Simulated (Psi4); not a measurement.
## SiH2: property calculation (part 1 of 2)

- system: SiH2, SMILES [SiH2]
- method: OLCCD/cc-pCVDZ, RHF, ZORA (Psi4 1.11)

Some settings of this run were made unusual or wrong on purpose. The geometry comes from this level: PBE0-D4/def2-TZVP.

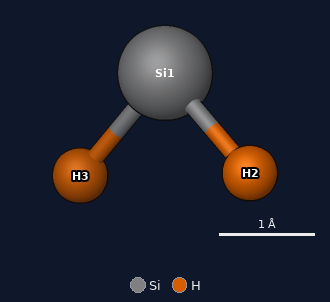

*The structure as given in the input (ball-and-stick view, seen at a tilt; atoms are numbered from 1 in the order of the input).*

### Input (job.py)
```python
import psi4

psi4.set_memory(1600000000)
psi4.set_num_threads(1)
psi4.core.set_output_file('output.dat', False)

molecule = psi4.geometry("""
0 1
Si    -0.491200     0.468600    -0.213600
H      0.840300     0.578600     0.522500
H     -0.349100    -1.047200    -0.308900
""")

psi4.set_options(dict(basis='cc-pCVDZ', scf_type='df', cc_type='df', d_convergence=1e-14, maxiter=50, relativistic='zora'))

result, w = psi4.energy('olccd', return_wfn=True)
psi4.oeprop(w, 'LOWDIN_CHARGES', 'NO_OCCUPATIONS', 'ESP_AT_NUCLEI', 'QUADRUPOLE')
print('E =', round(result, 9))
for k, v in sorted(psi4.core.scalar_variables().items()):
    print(f'{k:45s} {v:18.10f}')
```

Hardware: 1 thread of INTEL XEON PLATINUM @ 2.10GHz (Emerald Rapids), 24 GiB of memory available, shared host.

Launch command:
```bash
python job.py
```

### The program's output
```
Relativistic analytic gradients are not implemented yet, re-routing to finite differences.
    For method 'OLCCD', SCF Algorithm Type (re)set to DISK_DF.

   => Loading Basis Set <=

    Name: CC-PCVDZ
    Role: ORBITAL
    Keyword: BASIS

         ---------------------------------------------------------
                                   SCF
                              RHF Reference
                        1 Threads,   1525 MiB Core
         ---------------------------------------------------------

  ==> Geometry <==

    Molecular point group: cs
    Full point group: Cs

    Geometry (in Angstrom), charge = 0, multiplicity = 1:

       Center              X                  Y                   Z               Mass
    ------------   -----------------  -----------------  -----------------  -----------------
         SI          -0.053788723294     0.047473989026     0.000000000000    27.976926534650
         H            1.467596978103     0.158022655166     0.000000000000     1.007825032230
         H            0.025562163477    -1.475886630383     0.000000000000     1.007825032230

  Running in cs symmetry.

  Rotational constants: A =      7.86762  B =      7.04414  C =      3.71657 [cm^-1]
  Rotational constants: A = 235865.19038  B = 211177.93898  C = 111419.95372 [MHz]
  Nuclear repulsion =    9.956246036569164

  Charge       = 0
  Multiplicity = 1
  Electrons    = 16
  Nalpha       = 8
  Nbeta        = 8

  ==> Algorithm <==

  SCF Algorithm Type is DISK_DF.
  DIIS enabled.
  MOM disabled.
  Fractional occupation disabled.
  Guess Type is SAD.
  Energy threshold   = 1.00e-08
  Density threshold  = 1.00e-14
  Integral threshold = 1.00e-12

  ==> Primary Basis <==

  Basis Set: CC-PCVDZ
    Blend: CC-PCVDZ
    Number of shells: 17
    Number of basis functions: 37
    Number of Cartesian functions: 39
    Spherical Harmonics?: true
    Max angular momentum: 2

   => Loading Basis Set <=

    Name: (CC-PCVDZ AUX)
    Role: JKFIT
    Keyword: DF_BASIS_SCF

  ==> Integral Setup <==

  ==> DiskDFJK: Density-Fitted J/K Matrices <==

    J tasked:                  Yes
    K tasked:                  Yes
    wK tasked:                  No
    Integrals threads:           1
    Memory [MiB]:             1144
    Algorithm:                Core
    Integral Cache:           SAVE
    Schwarz Cutoff:          1E-12
    Fitting Condition:       1E-10

   => Auxiliary Basis Set <=

  Basis Set: (CC-PCVDZ AUX)
    Blend: DEF2-UNIVERSAL-JKFIT
    Number of shells: 50
    Number of basis functions: 164
    Number of Cartesian functions: 195
    Spherical Harmonics?: true
    Max angular momentum: 4

 OEINTS: Using relativistic (ZORA) kinetic integrals.

        ____  ____  ___  ___
       /_  / / __ \/ _ \/ _ |
        / /_/ /_/ / , _/ __ |
       /___/\____/_/|_/_/ |_|
      ========================

  ==> ZORA Details <==
    Total number of grid points: 721598
    Total number of batches: 4799
    Using 1 thread(s)

  Minimum eigenvalue in the overlap matrix is 2.1791577749E-02.
  Reciprocal condition number of the overlap matrix is 6.3169274677E-03.
    Using symmetric orthogonalization.

  ==> Pre-Iterations <==

  SCF Guess: Superposition of Atomic Densities via on-the-fly atomic UHF (no occupation information).

   -------------------------
    Irrep   Nso     Nmo
   -------------------------
     A'        27      27
     A"        10      10
   -------------------------
    Total      37      37
   -------------------------

  ==> Iterations <==

                           Total Energy        Delta E     RMS |[F,P]|

   @DF-RHF iter SAD:  -290.35025614167625   -2.90350e+02   0.00000e+00
   @DF-RHF iter   1:  -290.92796168609175   -5.77706e-01   5.51451e-03 ADIIS/DIIS
   @DF-RHF iter   2:  -290.93529899536901   -7.33731e-03   1.40444e-03 ADIIS/DIIS
   @DF-RHF iter   3:  -290.93588928181026   -5.90286e-04   2.99872e-04 ADIIS/DIIS
   @DF-RHF iter   4:  -290.93602257400642   -1.33292e-04   4.85936e-05 DIIS
   @DF-RHF iter   5:  -290.93602597137658   -3.39737e-06   8.04468e-06 DIIS
   @DF-RHF iter   6:  -290.93602603360387   -6.22273e-08   1.50231e-06 DIIS
   @DF-RHF iter   7:  -290.93602603621417   -2.61031e-09   2.13329e-07 DIIS
   @DF-RHF iter   8:  -290.93602603626664   -5.24665e-11   2.47210e-08 DIIS
   @DF-RHF iter   9:  -290.93602603626738   -7.38964e-13   4.46859e-09 DIIS
   @DF-RHF iter  10:  -290.93602603626761   -2.27374e-13   3.97294e-10 DIIS
   @DF-RHF iter  11:  -290.93602603626749    1.13687e-13   7.01355e-11 DIIS
   @DF-RHF iter  12:  -290.93602603626755   -5.68434e-14   1.38641e-11 DIIS
   @DF-RHF iter  13:  -290.93602603626726    2.84217e-13   2.36604e-12 DIIS
   @DF-RHF iter  14:  -290.93602603626732   -5.68434e-14   2.39847e-13 DIIS
   @DF-RHF iter  15:  -290.93602603626721    1.13687e-13   1.85621e-14 DIIS
   @DF-RHF iter  16:  -290.93602603626721    0.00000e+00   1.03931e-14 DIIS
   @DF-RHF iter  17:  -290.93602603626738   -1.70530e-13   9.54338e-15 DIIS
  Energy and wave function converged.

  ==> Post-Iterations <==

    Orbital Energies [Eh]
    ---------------------

    Doubly Occupied:

       1Ap   -69.135239     2Ap    -6.176219     1App   -4.250065
       3Ap    -4.248717     4Ap    -4.247963     5Ap    -0.674866
       6Ap    -0.452792     7Ap    -0.338457

    Virtual:

       2App    0.010785     8Ap     0.153904     9Ap     0.206226
      10Ap     0.389701    11Ap     0.423231    12Ap     0.460050
       3App    0.481718    13Ap     0.521354     4App    0.528053
       5App    0.532244    14Ap     0.605355    15Ap     0.656343
      16Ap     0.894671    17Ap     1.064709    18Ap     1.589334
       6App    1.637100     7App    1.718878    19Ap     1.811359
      20Ap     2.170299    21Ap     2.207192     8App    6.909470
      22Ap     7.039799    23Ap     7.073704     9App   10.456229
      10App   10.458932    24Ap    10.460880    25Ap    10.471285
      26Ap    10.489103    27Ap    11.099252

    Final Occupation by Irrep:
             Ap   App
    DOCC [     7,    1 ]
    NA   [     7,    1 ]
    NB   [     7,    1 ]

  @DF-RHF Final Energy:  -290.93602603626738

   => Energetics <=

    Nuclear Repulsion Energy =              9.9562460365691638
    One-Electron Energy =                -422.7359066846136102
    Two-Electron Energy =                 121.8436346117770483
    Total Energy =                       -290.9360260362674353

Computation Completed

Properties will be evaluated at   0.000000,   0.000000,   0.000000 [a0]

Properties computed using the SCF density matrix

 Multipole Moments:

 ------------------------------------------------------------------------------------
     Multipole            Electronic (a.u.)      Nuclear  (a.u.)        Total (a.u.)
 ------------------------------------------------------------------------------------

 L = 1.  Multiply by 2.5417464519 to convert [e a0] to [Debye]
 Dipole X            :         -1.3375293            1.3986185            0.0610892
 Dipole Y            :          1.1805373           -1.2344223           -0.0538850
 Dipole Z            :          0.0000000            0.0000000            0.0000000
 Magnitude           :                                                    0.0814584

 ------------------------------------------------------------------------------------

	total time  =          2 seconds =       0.03 minutes

  A requested method does not make use of molecular symmetry: further calculations in C1 point group.

  Constructing Basis Sets for DFOCC...

   => Loading Basis Set <=

    Name: (CC-PCVDZ AUX)
    Role: JKFIT
    Keyword: DF_BASIS_SCF

   => Loading Basis Set <=

    Name: (CC-PCVDZ AUX)
    Role: RIFIT
    Keyword: DF_BASIS_CC

  Module DFOCC Options:
  ----------------------------------------------------------------------------
  ACTIVE                        => (empty)
  BASIS_RELATIVISTIC            => (empty)
  BENCH                         => (empty)
  CC_DIIS_MAX_VECS              => (empty)
  CC_DIIS_MIN_VECS              => (empty)
  CC_LAMBDA                     => (empty)
  CC_MAXITER                    => (empty)
  CC_TYPE                       => DF              !
  CHOLESKY                      => FALSE           !
  CHOLESKY_TOLERANCE            => (empty)
  CI_TYPE                       => (empty)
  COMPUT_S2                     => (empty)
  CUBEPROP_BASIS_FUNCTIONS      => (empty)
  CUBEPROP_FILEPATH             => (empty)
  CUBEPROP_ISOCONTOUR_THRESHOLD => (empty)
  CUBEPROP_ORBITALS             => (empty)
  CUBEPROP_TASKS                => (empty)
  CUBIC_BASIS_TOLERANCE         => (empty)
  CUBIC_BLOCK_MAX_POINTS        => (empty)
  CUBIC_GRID_OVERAGE            => (empty)
  CUBIC_GRID_SPACING            => (empty)
  CUTOFF                        => (empty)
  DDX                           => (empty)
  DEBUG                         => (empty)
  DERTYPE                       => (empty)
  DF_BASIS_CC                   => (empty)
  DIE_IF_NOT_CONVERGED          => (empty)
  DKH_ORDER                     => (empty)
  DOCC                          => (empty)
  DO_DIIS                       => (empty)
  DO_LEVEL_SHIFT                => (empty)
  DO_SCS                        => FALSE           !
  DO_SOS                        => FALSE           !
  E3_SCALE                      => (empty)
  EKT_IP                        => (empty)
  EXTERNAL_POTENTIAL_SYMMETRY   => (empty)
  E_CONVERGENCE                 => 1e-06           !
  FREEZE_CORE                   => (empty)
  FREEZE_CORE_POLICY            => (empty)
  FROZEN_DOCC                   => (empty)
  FROZEN_UOCC                   => (empty)
  HESS_TYPE                     => (empty)
  INTEGRAL_CUTOFF               => (empty)
  INTEGRAL_PACKAGE              => (empty)
  LEVEL_SHIFT                   => (empty)
  LINEQ_SOLVER                  => (empty)
  LITERAL_CFOUR                 => (empty)
  LS_THC_BASIS_TOLERANCE        => (empty)
  LS_THC_DF                     => (empty)
  LS_THC_PRUNING_SCHEME         => (empty)
  LS_THC_RADIAL_POINTS          => (empty)
  LS_THC_SPHERICAL_POINTS       => (empty)
  LS_THC_S_EPSILON              => (empty)
  LS_THC_WEIGHTS_TOLERANCE      => (empty)
  MAT_NUM_COLUMN_PRINT          => (empty)
  MAX_MOGRAD_CONVERGENCE        => (empty)
  MAX_RADIAL_MOMENT             => (empty)
  MBIS_D_CONVERGENCE            => (empty)
  MBIS_MAXITER                  => (empty)
  MBIS_PRUNING_SCHEME           => (empty)
  MBIS_RADIAL_POINTS            => (empty)
  MBIS_SPHERICAL_POINTS         => (empty)
  MOLDEN_WITH_VIRTUAL           => (empty)
  MOLDEN_WRITE                  => (empty)
  MO_DIIS_NUM_VECS              => (empty)
  MO_MAXITER                    => (empty)
  MO_STEP_MAX                   => (empty)
  MP2_AMP_TYPE                  => (empty)
  MP2_OS_SCALE                  => (empty)
  MP2_SOS_SCALE                 => (empty)
  MP2_SOS_SCALE2                => (empty)
  MP2_SS_SCALE                  => (empty)
  MP2_TYPE                      => (empty)
  MP_TYPE                       => (empty)
  NAT_ORBS                      => FALSE           !
  NUM_FROZEN_DOCC               => (empty)
  NUM_FROZEN_UOCC               => (empty)
  NUM_GPUS                      => (empty)
  OCC_ORBS_PRINT                => (empty)
  OEPROP                        => (empty)
  OO_SCALE                      => (empty)
  OPT_METHOD                    => (empty)
  ORBITAL_OPTIMIZER_PACKAGE     => (empty)
```

Cost: the Psi4 run behind this (3 atoms in its input) took 5.1 s of wall time on one thread of Intel Xeon Platinum 8581C (Emerald Rapids). The machine was shared with other jobs, which can slow a run.
